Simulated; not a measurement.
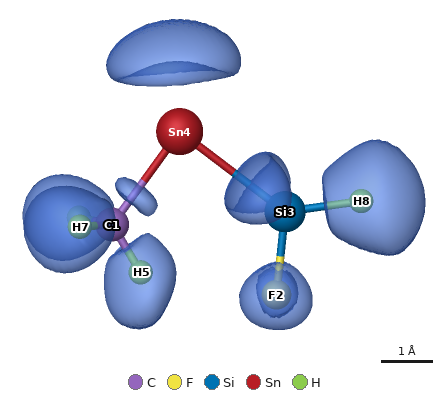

Figure 1: CH₄FSiSn (SMILES [CH3]/[Sn]=[SiH]\F) (doublet). Isosurface of the ELF at 0.8 (blue), seen across its widest extent. Only the valence region is drawn (cores and ρ < 0.01 e/Å³ removed).

Geometry: BLYP-D3(BJ)/def2-SVP; core potentials replace the inner electrons of Sn.

Theory: isolated molecule in a Gaussian basis; Kohn-Sham density functional theory, functional PBE0.

Input file:

```
basis:
  gaussian: {orbitals: def2-TZVPD}
crystal:
  periodic: [false, false, false]
  atoms:
    - {symbol: C, position_ang: [-1.354391, 2.598012, -2.000544]}
    - {symbol: F, position_ang: [-3.660389, 0.839951, 0.020336]}
    - {symbol: Si, position_ang: [-2.856314, 1.906265, 1.000923]}
    - {symbol: Sn, position_ang: [-1.001395, 3.502420, 0.058562]}
    - {symbol: H, position_ang: [-2.134340, 1.815641, -2.009917]}
    - {symbol: H, position_ang: [-0.395138, 2.169172, -2.355308]}
    - {symbol: H, position_ang: [-1.643826, 3.417710, -2.689241]}
    - {symbol: H, position_ang: [-3.465197, 1.669357, 2.372021]}
output: {forces: true, orbitals: {seedname: orbitals}}
magnetization: {spin_polarized: true, initial_magnetization: 1}
hamiltonian: {xc: {name: PBE0}}
```

Launched as:

```sh
dft run input.yaml --threads 2 --pin off --max-ram 4350MiB --events-out events.jsonl --progress --plain --runs-dir runs
```

### Where are the electrons localised?

The surface consists of four regions around hydrogen nuclei, one lobe of the valence shell of C pointing towards Sn (polar bonds), one lobe of the valence shell of Si pointing towards Sn (polar bonds), one lobe on Sn, pointing away from the bonds (non-bonding electrons) and one region wrapped around F (its valence shell). Profiles from the grid: Si–F (1.66 Å): the ELF peaks at about 0.80 in the valence shell of F, 0.6 Å from its nucleus, and is about 0.55 at the midpoint. C–Sn (2.28 Å): the ELF peaks at about 0.90 in the valence shell of C, 0.8 Å from its nucleus, and drops to about 0.20 between the two atoms.

The run behind this (8 atoms in its input) took 7.2 s on 2 threads of Intel Xeon 6975P-C (Granite Rapids). The host was shared, so the time is rough. The program was a development build.
